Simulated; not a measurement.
# C2H7BFN: single point from an input written key by key

The task is a single point from an input written key by key, for C2H7BFN. SMILES: CCB(N)F.

Computed with the Python package of the program. Level of theory: Hartree-Fock/cc-pVDZ.

## (1) The system

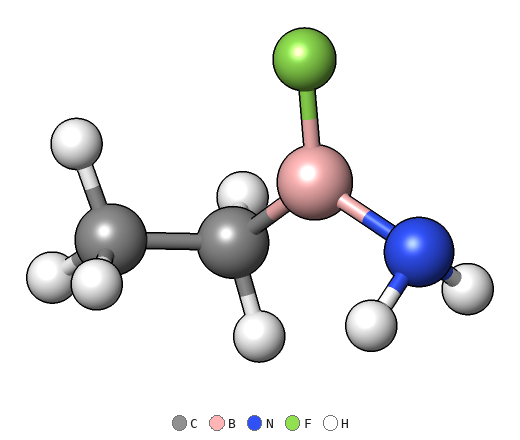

The starting structure, viewed from a chosen angle; carbon grey, boron pink, nitrogen blue, fluorine green, hydrogen white.

input.yaml, read by the script:

```yaml
crystal:
  periodic: [false, false, false]
  atoms:
    - { symbol: C, position_ang: [-1.5434, 0.1529, -0.1529] }
    - { symbol: C, position_ang: [-0.2808, -0.5316, -0.426] }
    - { symbol: B, position_ang: [0.9383, 0.4431, -0.2166] }
    - { symbol: "N", position_ang: [2.0878, 0.1396, 0.8572] }
    - { symbol: F, position_ang: [1.121, 1.6147, -1.0406] }
    - { symbol: H, position_ang: [-1.71, 1.0703, -0.8644] }
    - { symbol: H, position_ang: [-1.6048, 0.5696, 0.8867] }
    - { symbol: H, position_ang: [-2.3999, -0.486, -0.3294] }
    - { symbol: H, position_ang: [-0.2558, -0.8844, -1.4288] }
    - { symbol: H, position_ang: [-0.1942, -1.3969, 0.2849] }
    - { symbol: H, position_ang: [1.5029, 0.0654, 1.7966] }
    - { symbol: H, position_ang: [2.4159, -0.812, 0.6671] }
basis:
  gaussian: { orbitals: cc-pVDZ }
hamiltonian:
  xc: hf
output:
  forces: true
```

## (2) The script

File run_deck.py:

```python
# -*- coding: utf-8 -*-
'''C2H7BFN through the session interface.'''

import dft
import numpy as np

session = dft.Session.from_deck('input.yaml')
rep = session.plan(threads=1).execute().report

print('reference energy %16.6f eV' % rep['reference_energy_ev'])
print('total energy     %16.6f eV' % rep['free_energy_ev'])
print('occupied orbitals outside the frozen core (up, down):', rep['n_occupied'], ' frozen:', rep['n_frozen'], ' virtual:', rep['n_virtual'])
symbols = ['C', 'C', 'B', 'N', 'F', 'H', 'H', 'H', 'H', 'H', 'H', 'H']
field = rep['mean_field']
print('<S^2> =', round(abs(field['state']['spin_squared']), 4), ' all-electron relativity setting:', field['relativity'])
print('passes:', field['passes'])
if 'symmetry' in field:
    print('occupied orbitals by irrep:', field['symmetry']['occupied'])

forces = np.array(rep['forces_ev_ang'])
print('largest force', round(float(np.linalg.norm(forces, axis=1).max()), 4), 'eV/A, rms', round(float(np.sqrt((forces ** 2).mean())), 4))
charges = rep['charge_distribution']
dipole = np.array(charges['dipole_moment_e_ang']) * 4.803205
print('dipole (D): {:.3f} {:.3f} {:.3f}, length {:.3f}'.format(*dipole, np.linalg.norm(dipole)))
print('atom  Mulliken   Lowdin')
for symbol, m, l in zip(symbols, charges['mulliken_charges_e'], charges['lowdin_charges_e']):
    print(f'{symbol:4s} {m:9.3f} {l:8.3f}')
```

## (3) The run

Command:

```console
$ python run_deck.py
```

What it wrote:

```text
reference energy     -7032.796800 eV
total energy         -7032.796800 eV
occupied orbitals outside the frozen core (up, down): [20, 20]  frozen: 0  virtual: [85, 85]
<S^2> = 0.0  all-electron relativity setting: none
passes: {'evaluations': 12, 'products': 25}
occupied orbitals by irrep: [{'A': 20}, {'A': 20}]
largest force 4.3823 eV/A, rms 1.5813
dipole (D): -1.798 -2.789 0.919, length 3.443
atom  Mulliken   Lowdin
C       -0.111    0.002
C       -0.152   -0.004
B        0.513   -0.473
N       -0.348    0.122
F       -0.324    0.158
H        0.051    0.041
H        0.035    0.022
H        0.037    0.002
H        0.045    0.032
H        0.029    0.038
H        0.117    0.059
H        0.109    0.002
```

Run time: 1.9 s. Hardware: 1 thread of Arm Neoverse V2, shared host; peak memory 0.22 GiB.

## (4) Size and end state of the run

The report of the run holds:

| item | value |
| --- | --- |
| SCF cycles in all | 13 |
| orbitals | 105 |
| total energy (eV) | -7032.79680 |

## (5) Results

| quantity | value |
| --- | --- |
| total energy | -7032.7968 eV |
| largest force | 4.382 eV/Å |
| dipole moment | 3.44 D |

**Reading.** Forces reach 4.38 eV/Å, so the atoms aren't at rest. Notes:
- The geometry is a force-field or estimated start, not a minimum of this method, and the basis set is short of its limit.
- The Löwdin charges here are taken after orthogonalising the functions within each atom; they differ from plain Löwdin charges, and their signs can be unphysical.
